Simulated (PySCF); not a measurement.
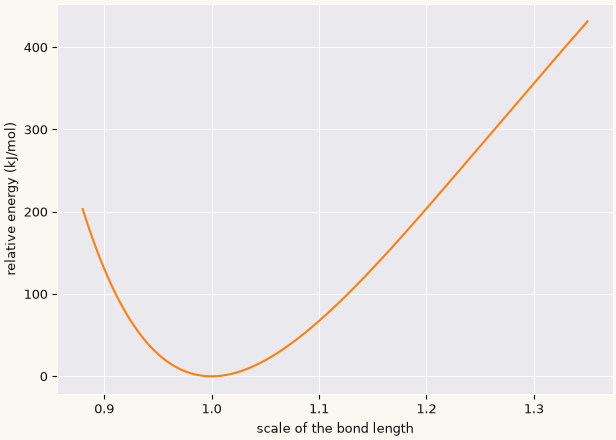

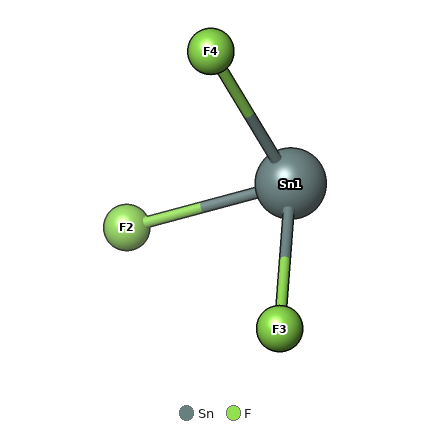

Rigid scan of SnF₃⁻, singlet, from a minimum of the shape that electron-pair counting expects: all bonds to atom 1 scaled (atom 1 is the central atom). PBE0/def2-SVPD (ECP), PySCF, restricted determinant, no spin-orbit coupling; energies counted from the minimum. Splines pass through the computed points.

Question: What does it cost to go to either end of the scan?

Answer: 203.2 kJ/mol at 0.88 and 431.5 kJ/mol at 1.35.

Question: Give the values at the computed points.

Answer: In kJ/mol:
| scale of the bond length | PBE0 |
| --- | --- |
| 0.88 | 203.2 |
| 0.92 | 77.6 |
| 0.96 | 16.8 |
| 1.00 | 0.0 |
| 1.04 | 12.9 |
| 1.08 | 45.7 |
| 1.14 | 117.6 |
| 1.22 | 234.1 |
| 1.35 | 431.5 |

Note: double-zeta basis on some or all atoms.

The PySCF run behind this (4 atoms in its input) took 10 s of wall time on 2 threads of Arm Neoverse V1. The host was shared, so the time is rough.
